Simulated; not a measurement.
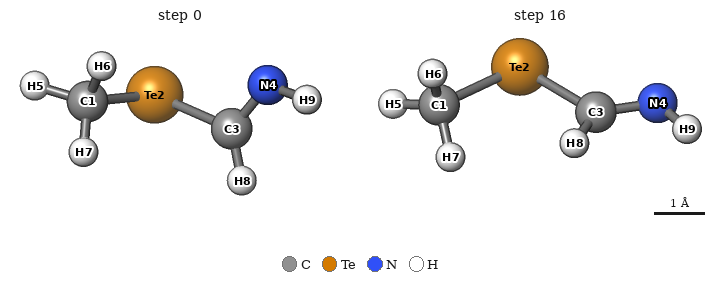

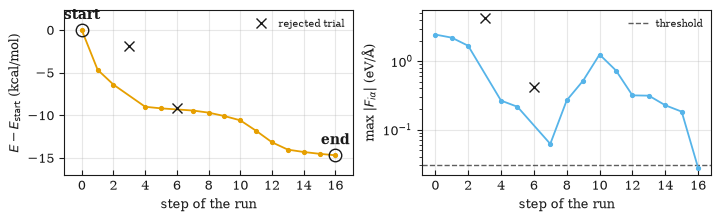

First and last geometry of a relaxation of C2H5NTe (coarse preliminary run), with the history of the run. A ball-and-stick model, seen from a free direction.

The start comes from a force field.

Computed with RKS PBE-D4/def2-SVP. Settings: force threshold 0.03 eV/Å; at most 200 steps.

What do the curves and the structures tell?

Answer. It converged. The largest move after the best rigid fit is that of H8, 1.39 Å. By element the largest moves are H 1.39 Å, N 0.90 Å, Te 0.66 Å, C 0.42 Å. Near-neighbour distances that change, for instance: C1–Te2 2.079 → 2.176 Å, C3–H8 1.058 → 1.119 Å, N4–H9 1.089 → 1.036 Å, C1–H6 1.153 → 1.104 Å. Bond angles that change, for instance: C3–N4–H9 120.2° → 110.5°, Te2–C3–H8 117.8° → 111.9°, H5–C1–H6 104.7° → 109.7°. Among other motions, groups turn about Te2–C3 by about 85°. Over 14 accepted moves (16 points after the start) the energy falls by 14.7 kcal/mol. Largest force component: 2.5 eV/Å at the start, 0.028 eV/Å at the end. The line search rejected the trial steps at points 3, 6 of the run, counted from 0. Cost: 13 s on 4 threads of Arm Neoverse V2, on a shared host.
